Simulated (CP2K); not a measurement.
# C2H11B2N (mu-NMe2-B2H5) at GFN1-xTB

What is the vertical ionisation energy of C2H11B2N (mu-NMe2-B2H5) at GFN1-xTB? The job is set up through an ASE script.

Program for the calculation: CP2K 2026.2.

2 further runs of the same task are left out: 1 that didn't finish, 1 set aside as unsound or not needed.

## (1) The structure to begin with

C2H11B2N: 16 atoms, total charge 0, spin state singlet. The shape is that of a GFN2-xTB optimisation.

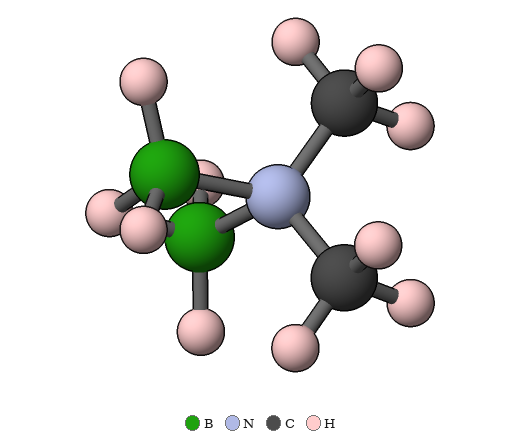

The structure, seen from a chosen angle (boron green, nitrogen light blue, carbon dark grey, hydrogen pink).

## (2) Energy and gradient at GFN1-xTB

File molecule.xyz:

```xyz
16

B     -0.040520     0.544170    -1.356860
N     -0.074440    -0.030120     0.087740
C     -0.534830     0.862190     1.141560
C     -0.689100    -1.337950     0.264060
B      1.440970    -0.000950    -0.248770
H      1.285860     0.503480    -1.478660
H     -0.361090     1.676800    -1.420070
H     -0.486980    -0.189170    -2.164480
H     -0.083820     1.842650     1.017890
H     -1.622200     0.970530     1.103070
H     -0.255630     0.470270     2.123630
H     -0.417270    -1.760410     1.235170
H     -1.778120    -1.259260     0.207410
H     -0.348780    -2.013280    -0.515690
H      2.048290     0.792800     0.375920
H      1.917650    -1.071740    -0.371920
```

File calc.py:

```python
import numpy as np
from ase.io import read
from ase.calculators.cp2k import CP2K

atoms = read("molecule.xyz")
atoms.set_cell([13.8, 13.9, 14.3])
atoms.center()
cp2k_input = """
&FORCE_EVAL
  METHOD QUICKSTEP
  &DFT
    &QS
      METHOD XTB
      EPS_DEFAULT 1.0E-10
      &XTB
        GFN_TYPE 1
        CHECK_ATOMIC_CHARGES F
      &END XTB
    &END QS
    &POISSON
      PERIODIC NONE
      POISSON_SOLVER ANALYTIC
    &END POISSON
    &SCF
      SCF_GUESS ATOMIC
      EPS_SCF 1.0E-06
      MAX_SCF 50
      &OT
        MINIMIZER DIIS
        PRECONDITIONER FULL_ALL
      &END OT
      &OUTER_SCF
        EPS_SCF 1.0E-06
        MAX_SCF 10
      &END OUTER_SCF
    &END SCF
    &PRINT
      &MOMENTS
        PERIODIC F
        REFERENCE COM
        MAX_MOMENT 1
      &END MOMENTS
      &MO_CUBES
        NLUMO 3
        NHOMO -1
        WRITE_CUBE F
      &END MO_CUBES
      &HIRSHFELD OFF
      &END HIRSHFELD
    &END PRINT
  &END DFT
  &SUBSYS
  &END SUBSYS
&END FORCE_EVAL
"""
calculator = CP2K(command="cp2k.psmp -s", label="run", inp=cp2k_input, basis_set=None, basis_set_file=None, potential_file=None, pseudo_potential=None, xc=None, cutoff=None, max_scf=None, charge=None, uks=False,
            force_eval_method=None, print_level="LOW", poisson_solver=None, stress_tensor=False)
atoms.calc = calculator
e = atoms.get_potential_energy()
f = atoms.get_forces()
print(f"energy = {e:.6f} eV")
print("forces (eV/angstrom):")
for s, v in zip(atoms.get_chemical_symbols(), f):
    print(f"{s:2s} {v[0]:10.5f} {v[1]:10.5f} {v[2]:10.5f}")
```

Run with:

```sh
OMP_NUM_THREADS=1 python calc.py
```

Standard output:

```text
energy = -438.352424 eV
forces (eV/angstrom):
B    -0.35445    0.16853   -0.35883
N    -0.18196   -0.06353    0.18640
C    -0.19617    0.33887    0.43696
C    -0.24925   -0.50997    0.08474
B     0.46671   -0.11913    0.21511
H     0.13899    0.04174   -0.12983
H     0.05031    0.23033    0.03361
H     0.01970   -0.19542   -0.13756
H     0.07126    0.05560   -0.06614
H     0.01269   -0.03750   -0.04268
H     0.01766   -0.03697   -0.04233
H     0.02526    0.05104    0.00143
H     0.01669    0.05427   -0.00431
H     0.06660   -0.00445   -0.09194
H     0.06202    0.22805    0.04338
H     0.03393   -0.20145   -0.12801
```

run.out, cut to the lines that bear on the results:

```text
CP2K| version string:                                       CP2K version 2026.2
[...]
 GLOBAL| Method name                                                        CP2K
[...]
 GLOBAL| Run type                                                   ENERGY_FORCE
[...]
 *** WARNING in qs_kind_types.F:2330 :: Information provided in the input ***
 *** file regarding BASIS for KIND <B> will be ignored!                   ***
 *** WARNING in qs_kind_types.F:2330 :: Information provided in the input ***
 *** file regarding BASIS for KIND <N> will be ignored!                   ***
 *** WARNING in qs_kind_types.F:2330 :: Information provided in the input ***
 *** file regarding BASIS for KIND <C> will be ignored!                   ***
 *** WARNING in qs_kind_types.F:2330 :: Information provided in the input ***
 *** file regarding BASIS for KIND <H> will be ignored!                   ***
[...]
  *** SCF run converged in     8 steps ***
[...]
 TB_DIPOLE| Moment [Debye]         -1.29460954      -0.50720315       1.49970690
 TB_DIPOLE| Derivative [a.u.]       0.00000000       0.00000000       0.00000000
[... 1 line left out ...]
[...]
 ENERGY| Total FORCE_EVAL ( QS ) energy [hartree]            -16.109155879138566
[...]
```

Wall time 1 s (1 thread of Arm Neoverse V1, shared host).

## (3) The doublet cation, same level

molecule.xyz is that of step 2.

File run.py:

```python
import numpy as np
from ase.io import read
from ase.calculators.cp2k import CP2K

atoms = read("molecule.xyz")
atoms.set_cell([13.8, 13.9, 14.3])
atoms.center()
cp2k_input = """
&FORCE_EVAL
  METHOD QS
  &DFT
    CHARGE 1
    MULTIPLICITY 2
    SPIN_POLARIZED T
    ! Quickstep
    &QS
      METHOD XTB
      EPS_DEFAULT 1.0E-10
      &XTB
        GFN_TYPE 1
        CHECK_ATOMIC_CHARGES F
      &END XTB
    &END QS
    &POISSON
      PERIODIC NONE
      POISSON_SOLVER ANALYTIC
    &END POISSON
    ! SCF settings
    &SCF
      SCF_GUESS ATOMIC
      EPS_SCF 1.0E-06
      MAX_SCF 50
      &OT ON
        MINIMIZER DIIS
        PRECONDITIONER FULL_ALL
      &END OT
      &OUTER_SCF
        EPS_SCF 1.0E-06
        MAX_SCF 8
      &END OUTER_SCF
    &END SCF
    &PRINT
      &MOMENTS
        PERIODIC F
        REFERENCE COM
        MAX_MOMENT 1
      &END MOMENTS
      &MO_CUBES
        NLUMO 3
        NHOMO -1
        WRITE_CUBE F
      &END MO_CUBES
      &HIRSHFELD OFF
      &END HIRSHFELD
    &END PRINT
  &END DFT
  &SUBSYS
  &END SUBSYS
&END FORCE_EVAL
"""
cp2k = CP2K(command="cp2k.psmp -s", label="calc", inp=cp2k_input, basis_set=None, basis_set_file=None, potential_file=None, pseudo_potential=None, xc=None, cutoff=None, max_scf=None, charge=None, uks=False,
            force_eval_method=None, print_level="LOW", poisson_solver=None, stress_tensor=False)
atoms.calc = cp2k
print("E / eV:", round(atoms.get_potential_energy(), 6))
forces = atoms.get_forces()
print(np.array2string(forces, precision=5, suppress_small=True))
print("largest force / (eV/A): %.4f" % np.linalg.norm(forces, axis=1).max())
```

Run with:

```sh
OMP_NUM_THREADS=1 python run.py
```

Standard output:

```text
E / eV: -423.569785
[[ 0.50988  0.63908  0.24025]
 [-0.71307 -0.98786  0.4585 ]
 [ 0.16192  0.46107  0.00861]
 [-0.39443 -0.80149  0.13384]
 [-0.0156   0.84904 -0.1781 ]
 [ 0.14827  0.04312 -0.14207]
 [ 0.00695  0.20347 -0.35641]
 [-0.28282 -0.17188 -0.0799 ]
 [ 0.06127  0.08026 -0.03918]
 [-0.0008  -0.12099  0.00353]
 [-0.05512 -0.09757 -0.04238]
 [ 0.0085   0.09811 -0.03439]
 [ 0.07084  0.07443  0.01469]
 [ 0.04898 -0.0332  -0.08258]
 [ 0.39632  0.05961 -0.06046]
 [ 0.04889 -0.2952   0.15605]]
largest force / (eV/A): 1.3017
```

calc.out, cut to the lines that bear on the results:

```text
CP2K| version string:                                       CP2K version 2026.2
[...]
 GLOBAL| Method name                                                        CP2K
[...]
 GLOBAL| Run type                                                   ENERGY_FORCE
[...]
 *** WARNING in qs_kind_types.F:2330 :: Information provided in the input ***
 *** file regarding BASIS for KIND <B> will be ignored!                   ***
 *** WARNING in qs_kind_types.F:2330 :: Information provided in the input ***
 *** file regarding BASIS for KIND <N> will be ignored!                   ***
 *** WARNING in qs_kind_types.F:2330 :: Information provided in the input ***
 *** file regarding BASIS for KIND <C> will be ignored!                   ***
 *** WARNING in qs_kind_types.F:2330 :: Information provided in the input ***
 *** file regarding BASIS for KIND <H> will be ignored!                   ***
[...]
 ENERGY| Total FORCE_EVAL ( QS ) energy [hartree]            -15.565903846834138
[...]
```

Wall time 4.2 s (1 thread of Arm Neoverse V1, shared host).

## (4) Results

At GFN1-xTB:

```
                                                   quantity          value
                             singlet C2H11B2N: total energy   -16.10916 Eh
singlet C2H11B2N: dipole moment (from atomic charges alone)         2.05 D
                              singlet C2H11B2N: HOMO energy      -11.71 eV
                        singlet C2H11B2N: dispersion energy  -15.03 kJ/mol
                               doublet cation: total energy   -15.56590 Eh
         doublet cation: HOMO energy (highest over α and β)      -17.67 eV
                          doublet cation: dispersion energy  -15.03 kJ/mol
         vertical ionisation energy (to the doublet cation)      14.783 eV
```

**Reading.** The vertical ionisation energy comes to 14.78 eV (341 kcal/mol). No empirical shift is applied, and without it xTB methods put this difference several eV too high. The dipole (singlet C2H11B2N) comes from point charges on the atoms alone, without atomic dipoles, so it is partial.
